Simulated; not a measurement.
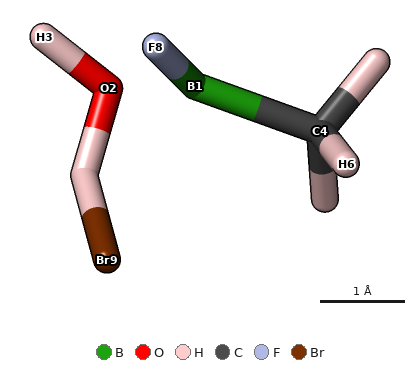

The input geometry (stick view, seen at an oblique angle; atoms are numbered from 1 in the order of the input).

**CH5BBrFO: geometry relaxation**

CH5BBrFO, computed with RKS LDA/def2-SVP.

The input holds or restrains some coordinates. It belongs to a series of runs on one base structure; here: pulled along the bonds that form and break, towards end A. Figures and captions count atoms from 1; the log counts them from 0 in places.

## What the program printed
```
The last accepted step is kept in [file] (removed where the run ends without a failure and the disk answers)
Engine: dft, aarch64-unknown-linux-gnu
Functional definition: SPW92
  exchange = slater_x
  correlation = pw_c
1238 factors; their error is unknown
mean field evaluation 1: about -76436.0176 eV, gradient 7.0e1 eV
mean field evaluation 2: about -76415.8712 eV, gradient 1.2e2 eV
mean field evaluation 4: about -76445.9747 eV, gradient 7.0e0 eV
mean field evaluation 8: about -76446.0781 eV, gradient 1.8e-1 eV
mean field evaluation 16: about -76445.9954 eV, gradient 1.6e-4 eV
mean field -76445.99536431 eV, -2809.3385126818 hartree, gradient 5.8e-5 eV, S^2 0.000000; 0 other end points of the search recorded, 0 dependent functions left out
the calculation of the forces begins
reference -76445.99539470 eV, -2809.3385137985 hartree; 34, 34 occupied and 79, 79 virtual orbitals, 1238 factors
relax step   1: F+E_penalty+E_count = -76445.99536431 eV  Δ(F+E_penalty+E_count) = +0.000e0 eV  max|allowed force component| = 4.791e0 eV/Å  E_restraint = 31.85616221 eV  max|allowed force component, restraints' pulls added| = 3.697e1 eV/Å  Δτ_max = 0.0000 Å  (28 SCF iters, accepted)
  distance B 0 - Br 8 = 2.3400 Å
  distance H 9 - O 1 = 1.1205 Å
  distance B 0 - O 1 = 1.7600 Å
  distance H 9 - Br 8 = 1.4848 Å
these checks for a lower state are left out or cut short: starts, cluster_reference, orbital_swaps, neighbouring_geometries, increment
1238 factors; their error is unknown
mean field -76446.68080590 eV, -2809.3637021956 hartree, gradient 2.5e-5 eV, S^2 0.000000; 0 other end points of the search recorded, 0 dependent functions left out
[... from here on the field's lines of each further geometry are left out, up to the last ...]
relax step   2: F+E_penalty+E_count = -76446.68080590 eV  Δ(F+E_penalty+E_count) = -6.854e-1 eV  max|allowed force component| = 2.813e0 eV/Å  E_restraint = 16.41860875 eV  max|allowed force component, restraints' pulls added| = 2.528e1 eV/Å  Δτ_max = 0.1949 Å  (34 SCF iters, accepted)
relax step   3: F+E_penalty+E_count = -76447.07145144 eV  Δ(F+E_penalty+E_count) = -3.906e-1 eV  max|allowed force component| = 2.626e0 eV/Å  E_restraint = 5.62055572 eV  max|allowed force component, restraints' pulls added| = 1.434e1 eV/Å  Δτ_max = 0.1950 Å  (34 SCF iters, accepted)
relax step   4: F+E_penalty+E_count = -76447.39541632 eV  Δ(F+E_penalty+E_count) = -3.240e-1 eV  max|allowed force component| = 2.362e0 eV/Å  E_restraint = 0.56738381 eV  max|allowed force component, restraints' pulls added| = 4.619e0 eV/Å  Δτ_max = 0.1987 Å  (35 SCF iters, accepted)
relax step   5: F+E_penalty+E_count = -76447.79857263 eV  Δ(F+E_penalty+E_count) = -4.032e-1 eV  max|allowed force component| = 1.242e0 eV/Å  E_restraint = 0.06734939 eV  max|allowed force component, restraints' pulls added| = 1.653e0 eV/Å  Δτ_max = 0.1944 Å  (33 SCF iters, accepted)
relax step   6: F+E_penalty+E_count = -76447.87678820 eV  Δ(F+E_penalty+E_count) = -7.822e-2 eV  max|allowed force component| = 9.217e-1 eV/Å  E_restraint = 0.04474898 eV  max|allowed force component, restraints' pulls added| = 8.680e-1 eV/Å  Δτ_max = 0.1997 Å  (35 SCF iters, accepted)
relax step   7: F+E_penalty+E_count = -76447.93538738 eV  Δ(F+E_penalty+E_count) = -5.860e-2 eV  max|allowed force component| = 1.066e0 eV/Å  E_restraint = 0.03503271 eV  max|allowed force component, restraints' pulls added| = 4.973e-1 eV/Å  Δτ_max = 0.2000 Å  (33 SCF iters, accepted)
relax step   8: F+E_penalty+E_count = -76447.95782586 eV  Δ(F+E_penalty+E_count) = -2.244e-2 eV  max|allowed force component| = 9.590e-1 eV/Å  E_restraint = 0.04328427 eV  max|allowed force component, restraints' pulls added| = 3.498e-1 eV/Å  Δτ_max = 0.0973 Å  (29 SCF iters, accepted)
relax step   9: F+E_penalty+E_count = -76447.95811304 eV  Δ(F+E_penalty+E_count) = -2.872e-4 eV  max|allowed force component| = 9.752e-1 eV/Å  E_restraint = 0.03685051 eV  max|allowed force component, restraints' pulls added| = 3.904e-1 eV/Å  Δτ_max = 0.1444 Å  (28 SCF iters, accepted)
the calculation of the forces begins
reference -76447.96800059 eV, -2809.4110057280 hartree; 34, 34 occupied and 79, 79 virtual orbitals, 1238 factors
relax step  10: F+E_penalty+E_count = -76447.96796927 eV  Δ(F+E_penalty+E_count) = -9.856e-3 eV  max|allowed force component| = 9.426e-1 eV/Å  E_restraint = 0.04002008 eV  max|allowed force component, restraints' pulls added| = 1.106e-1 eV/Å  Δτ_max = 0.0875 Å  (28 SCF iters, accepted)
  distance B 0 - Br 8 = 3.2427 Å
  distance H 9 - O 1 = 2.2011 Å
  distance B 0 - O 1 = 1.3837 Å
  distance H 9 - Br 8 = 1.5065 Å
1238 factors; their error is unknown
mean field evaluation 96: about -76448.0481 eV, gradient 1.4e-1 eV
```

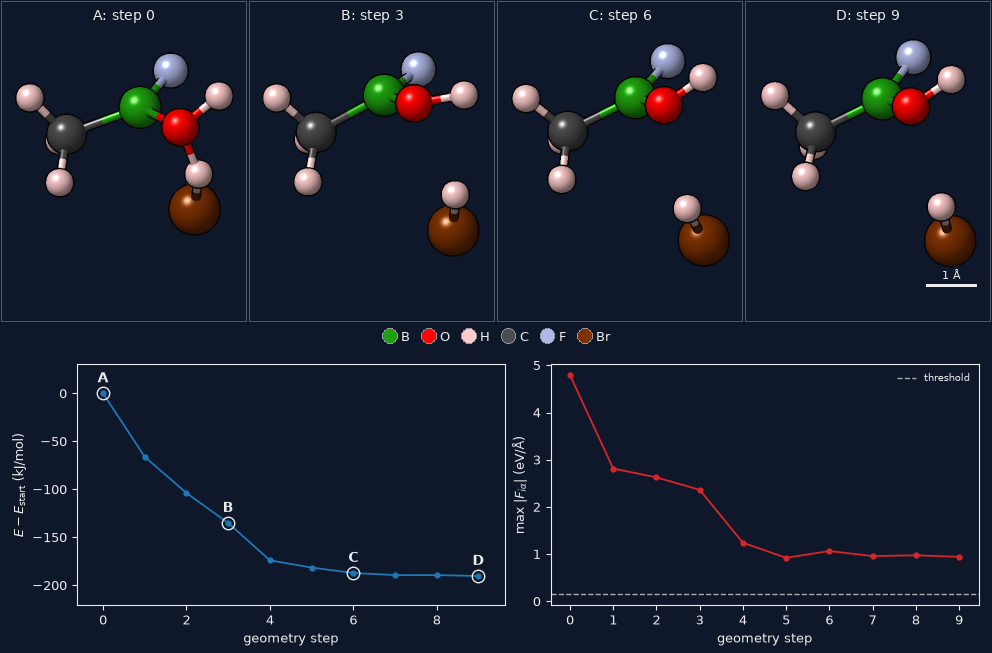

Frames of the restrained relaxation (ball-and-stick view, seen at a tilt) above the curves, on which the letters mark them (the first geometry is step 0 here and step 1 in the log).

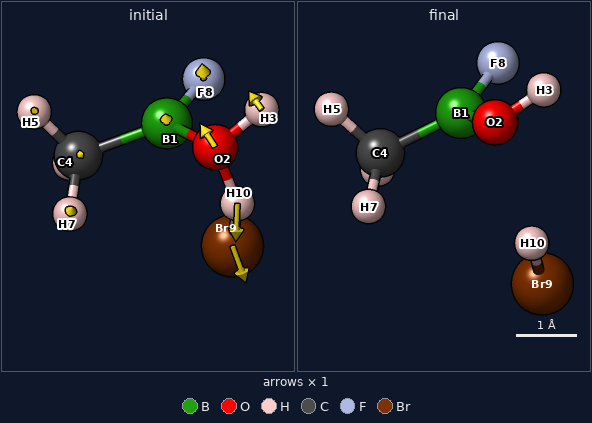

Before (left) and after (right) the restrained relaxation, at one scale (ball-and-stick view, seen at a tilt). The yellow arrows give the displacements, at true length. The largest move after the best rigid fit is that of Br9, 0.73 Å. By element the largest moves are Br 0.73 Å, H 0.70 Å, O 0.50 Å, F 0.36 Å, B 0.25 Å, C 0.14 Å. Among the contacts that change: O2–H10 1.121 → 2.201 Å, B1–O2 1.760 → 1.384 Å, B1–C4 1.600 → 1.547 Å, O2–H3 1.010 → 0.980 Å. Bonds break: O2–H10 (1.12 → 2.20 Å). Among the angles that change: O2–B1–F8 120.0° → 116.4°, B1–C4–H7 109.5° → 112.1°, B1–C4–H6 109.5° → 111.7°. The energy falls by 190.3 kJ/mol in 9 geometry steps. Largest force component: 4.8 eV/Å at the start, 0.94 eV/Å at the end. (Atoms are counted from 1 in the order of the input.)

```
mean field -76447.96796927 eV, -2809.4110045767 hartree, gradient 1.5e-5 eV, S^2 0.000000; 1 other end points of the search recorded, 0 dependent functions left out
the calculation of the forces begins
reference -76447.96800059 eV, -2809.4110057280 hartree; 34, 34 occupied and 79, 79 virtual orbitals, 1238 factors
Total energy: -76447.96800059 eV, -2809.4110057280 hartree
Atom 0 at    -0.011981    -0.227545     0.089590 Å, force     0.001784    -0.298944     0.769317 eV/Å
Atom 1 at    -0.030565    -0.417793     1.460000 Å, force     0.007883     0.393166    -0.740212 eV/Å
Atom 2 at    -0.943111    -0.594820     1.771695 Å, force     0.061201     0.011065    -0.020779 eV/Å
Atom 3 at     1.316038    -0.030903    -0.679776 Å, force     0.014628     0.022589     0.073666 eV/Å
Atom 4 at     1.657496    -1.021698    -1.058168 Å, force    -0.015880     0.003389    -0.016780 eV/Å
Atom 5 at     1.187290     0.633373    -1.557689 Å, force    -0.002445     0.003616    -0.014425 eV/Å
Atom 6 at     2.118958     0.371061    -0.029813 Å, force     0.008643     0.000403    -0.016458 eV/Å
Atom 7 at    -1.181430    -0.333752    -0.539883 Å, force    -0.033036     0.033239    -0.028466 eV/Å
Atom 8 at     0.160795     2.936363     0.778864 Å, force     0.148652    -0.942635     0.790360 eV/Å
Atom 9 at     0.336809     1.741316     1.679179 Å, force    -0.191430     0.774112    -0.796220 eV/Å
Dipole moment:    -0.039298    -0.237650     0.184338 e Å
```

## Trajectory as extended XYZ (Å, eV, eV/Å), 10 frames, from step=1 to step=10
```
10
Properties=species:S:1:pos:R:3:forces:R:3 step=1 energy=-76445.99536
B     0.0000    0.0000    0.0000    1.1960   2.9932   0.8613
O     0.0000    0.0000    1.7600   -1.4925  -4.3351  -1.2059
H    -0.9095   -0.2814    2.0971    1.0745   0.1897  -0.3838
C     1.3856    0.0000   -0.8000   -0.6943  -1.0385   1.1729
H     1.7152   -1.0462   -0.9702    0.2529  -0.0749  -0.2088
H     1.2491    0.5080   -1.7774   -0.1396  -0.0423   0.0965
H     2.1552    0.5381   -0.2082    0.0177  -0.1636  -0.1041
F    -1.1431    0.0000   -0.6600   -0.2731  -1.1319   0.8595
Br    0.1049    2.2181    0.7379    0.1376   4.7915  -2.8206
H     0.0529    1.1190    1.7348   -0.0792  -1.1881   1.7331
10
Properties=species:S:1:pos:R:3:forces:R:3 step=2 energy=-76446.68081
B     0.0000   -0.1204    0.0160    0.5343   2.3436   1.6580
O    -0.0134   -0.1519    1.6895   -0.5990  -0.9791  -2.8128
H    -0.9114   -0.2925    2.0956    0.4680  -0.1451  -0.6309
C     1.3802   -0.0103   -0.7913   -0.8997  -0.6260   1.0196
H     1.7194   -1.0479   -0.9732    0.3712  -0.1994  -0.2006
H     1.2465    0.5064   -1.7732   -0.2108  -0.1885   0.3208
H     2.1540    0.5356   -0.2083   -0.0880  -0.2144   0.0036
F    -1.1436   -0.0122   -0.6501    0.2631  -0.9967   1.0425
Br    0.1134    2.4107    0.7662   -0.0254   1.5593  -0.2073
H     0.0652    1.2380    1.7428    0.1863  -0.5538  -0.1929
10
Properties=species:S:1:pos:R:3:forces:R:3 step=3 energy=-76447.07145
B    -0.0042   -0.2335    0.0461    0.2705   2.2444   1.8699
O    -0.0243   -0.3160    1.5847   -0.9434  -0.1666  -2.6259
H    -0.9090   -0.2951    2.0830    1.0964  -0.3088  -1.3446
C     1.3684   -0.0167   -0.7791   -0.8683  -0.6970   0.8746
H     1.7237   -1.0492   -0.9746    0.4430  -0.1259  -0.2016
H     1.2428    0.5029   -1.7675   -0.3191  -0.2891   0.5090
H     2.1515    0.5329   -0.2074   -0.1844  -0.2615   0.0732
F    -1.1369   -0.0224   -0.6355    0.3399  -0.9673   0.9961
Br    0.1176    2.5542    0.7991   -0.0756   0.2646   0.6460
H     0.0807    1.3983    1.7652    0.2409   0.3073  -0.7965
10
Properties=species:S:1:pos:R:3:forces:R:3 step=4 energy=-76447.39542
B    -0.0092   -0.3132    0.0730    0.2244   2.3621   0.1293
O    -0.0440   -0.4728    1.4643   -1.0908   0.3093  -0.0799
H    -0.8836   -0.3039    2.0357    1.4378  -0.6666  -1.8211
C     1.3521   -0.0342   -0.7609   -0.5798  -0.7333   0.5956
H     1.7369   -1.0540   -0.9782    0.4254  -0.0555  -0.1753
H     1.2302    0.4911   -1.7504   -0.3873  -0.3388   0.5820
H     2.1432    0.5237   -0.2036   -0.2661  -0.2919   0.1245
F    -1.1342   -0.0491   -0.6153    0.1206  -0.8065   0.7067
Br    0.1199    2.6974    0.8331   -0.0669  -0.4538   0.8365
H     0.0989    1.5707    1.8164    0.1826   0.6749  -0.8983
10
Properties=species:S:1:pos:R:3:forces:R:3 step=5 energy=-76447.79857
B    -0.0046   -0.2092    0.0623   -0.2820  -0.2398  -0.3439
O    -0.0241   -0.4725    1.4128   -0.8187   0.6432   0.3804
H    -0.8906   -0.4216    1.9305    1.0647  -0.2729  -1.2415
C     1.3532   -0.0852   -0.7518   -0.5477   0.2001   0.3654
H     1.7807   -1.0867   -0.9877   -0.0822   0.0196   0.0579
H     1.1806    0.4463   -1.7187   -0.0171  -0.1523   0.2010
H     2.1239    0.4834   -0.1845   -0.0730  -0.1113   0.0049
F    -1.1788   -0.1626   -0.6128    0.6827   0.0182   0.6593
Br    0.1226    2.8735    0.9152    0.0016  -0.9566   0.8470
H     0.1475    1.6902    1.8487    0.0718   0.8518  -0.9305
10
Properties=species:S:1:pos:R:3:forces:R:3 step=6 energy=-76447.87679
B    -0.0597   -0.2472    0.0478   -0.0073  -0.2695   0.0932
O    -0.0678   -0.4306    1.4172   -0.8296   0.4117  -0.1841
H    -0.9610   -0.5077    1.8645    0.8680  -0.0461  -0.8167
C     1.3083   -0.0298   -0.7131   -0.3733   0.0062   0.1667
H     1.8075   -1.0040   -0.9370   -0.1862   0.0458   0.0020
H     1.1467    0.5008   -1.6795   -0.0050  -0.1313   0.1111
H     2.0399    0.5630   -0.1216   -0.1334  -0.0455   0.0488
F    -1.2209   -0.3562   -0.6385    0.6952   0.1165   0.6327
Br    0.2820    2.8598    0.8539    0.0085  -0.8290   0.8680
H     0.3352    1.7075    1.8203   -0.0370   0.7411  -0.9217
10
Properties=species:S:1:pos:R:3:forces:R:3 step=7 energy=-76447.93539
B    -0.0458   -0.2280    0.0659    0.3807   0.0494   1.0664
O    -0.0648   -0.4184    1.4386    0.5677   0.2277  -0.9860
H    -0.9379   -0.6500    1.7916   -0.4179   0.0431   0.0421
C     1.3049   -0.0394   -0.6796    0.0117   0.0108   0.0784
H     1.7440   -1.0298   -0.9422   -0.0436   0.0165   0.0398
H     1.1742    0.5230   -1.6229   -0.0474   0.0332  -0.0966
H     2.0533    0.4996   -0.0596   -0.0436  -0.0929   0.0095
F    -1.2050   -0.2274   -0.5693   -0.3315  -0.1524  -0.1606
Br    0.1272    2.9184    0.8273    0.3225  -0.9794   0.7576
H     0.4601    1.7077    1.6641   -0.3987   0.8441  -0.7506
10
Properties=species:S:1:pos:R:3:forces:R:3 step=8 energy=-76447.95783
B    -0.0401   -0.2366    0.0840    0.1902  -0.1629   0.8556
O    -0.0581   -0.4572    1.4489    0.4309   0.4082  -0.9051
H    -0.9614   -0.6116    1.7709   -0.3498  -0.0430   0.1218
C     1.3007   -0.0148   -0.6618   -0.0221  -0.0431   0.0263
H     1.7293   -1.0006   -0.9574   -0.0505   0.0217  -0.0285
H     1.1547    0.5857   -1.5821    0.0333  -0.0120  -0.0146
H     2.0548    0.4816   -0.0176    0.0045  -0.0016  -0.0163
F    -1.2065   -0.2789   -0.5487   -0.1473  -0.0433  -0.0903
Br    0.1564    2.9182    0.8008    0.2845  -0.9590   0.6743
H     0.4806    1.6698    1.5769   -0.3735   0.8351  -0.6232
10
Properties=species:S:1:pos:R:3:forces:R:3 step=9 energy=-76447.95811
B    -0.0238   -0.2337    0.0745    0.0820  -0.0964   0.9355
O    -0.0359   -0.4332    1.4482    0.0345   0.3778  -0.9150
H    -0.9482   -0.5711    1.7756    0.0000  -0.0204  -0.0215
C     1.3120   -0.0304   -0.6840   -0.0123  -0.0317   0.0261
H     1.7084   -1.0264   -0.9872   -0.0090  -0.0019  -0.0300
H     1.1735    0.5707   -1.6054   -0.0004  -0.0144   0.0037
H     2.0857    0.4482   -0.0495   -0.0183  -0.0131  -0.0034
F    -1.1958   -0.2838   -0.5544   -0.0229  -0.0460   0.0102
Br    0.1445    2.9116    0.8121    0.2243  -0.9752   0.7946
H     0.3899    1.7038    1.6841   -0.2779   0.8214  -0.8002
10
Properties=species:S:1:pos:R:3:forces:R:3 step=10 energy=-76447.96797
B    -0.0120   -0.2275    0.0896    0.0018  -0.2989   0.7693
O    -0.0306   -0.4178    1.4600    0.0079   0.3932  -0.7402
H    -0.9431   -0.5948    1.7717    0.0612   0.0111  -0.0208
C     1.3160   -0.0309   -0.6798    0.0146   0.0226   0.0737
H     1.6575   -1.0217   -1.0582   -0.0159   0.0034  -0.0168
H     1.1873    0.6334   -1.5577   -0.0024   0.0036  -0.0144
H     2.1190    0.3711   -0.0298    0.0086   0.0004  -0.0165
F    -1.1814   -0.3338   -0.5399   -0.0330   0.0332  -0.0285
Br    0.1608    2.9364    0.7789    0.1487  -0.9426   0.7904
H     0.3368    1.7413    1.6792   -0.1914   0.7741  -0.7962
```

This output came from the following input.

## Input file
```yaml
crystal:
  periodic: [false, false, false]
  atoms:
    - { symbol: B, position_ang: [0.0, 0.0, 0.0] }
    - { symbol: O, position_ang: [0.0, 0.0, 1.76] }
    - { symbol: H, position_ang: [-0.9095, -0.2814, 2.0971] }
    - { symbol: C, position_ang: [1.3856, 0.0, -0.8] }
    - { symbol: H, position_ang: [1.7152, -1.0462, -0.9702] }
    - { symbol: H, position_ang: [1.2491, 0.508, -1.7774] }
    - { symbol: H, position_ang: [2.1552, 0.5381, -0.2082] }
    - { symbol: F, position_ang: [-1.1431, 0.0, -0.66] }
    - { symbol: Br, position_ang: [0.1049, 2.2181, 0.7379] }
    - { symbol: H, position_ang: [0.0529, 1.119, 1.7348] }
basis:
  gaussian: { orbitals: def2-SVP }
hamiltonian:
  xc: lda
relax:
  f_tol: 0.15
  max_steps: 25
  restrain:
    - { distance: [0, 8], at: 3.24, k: 30.0 }
    - { distance: [9, 1], at: 2.21, k: 30.0 }
    - { distance: [0, 1], at: 1.41, k: 30.0 }
    - { distance: [9, 8], at: 1.55, k: 30.0 }
```

Launch command:
```bash
dft run input.yaml --threads 4 --pin off --max-ram 5120MiB --backend cpu --events-out ev --progress --plain --runs-dir out
```

## Summary

```csv
quantity,value
outcome,converged under the restraints of the input
total energy,−76447.9680 eV
mean-field energy,−76447.9680 eV
"largest force (length of the vector) at the end, held atoms and coordinates included",1.239 eV/Å
hardware,"4 threads of Arm Neoverse V2, 24 GiB of memory available, shared host"
wall time,8.9 s (CPU time 31 s)
peak memory,0.18 GiB
```
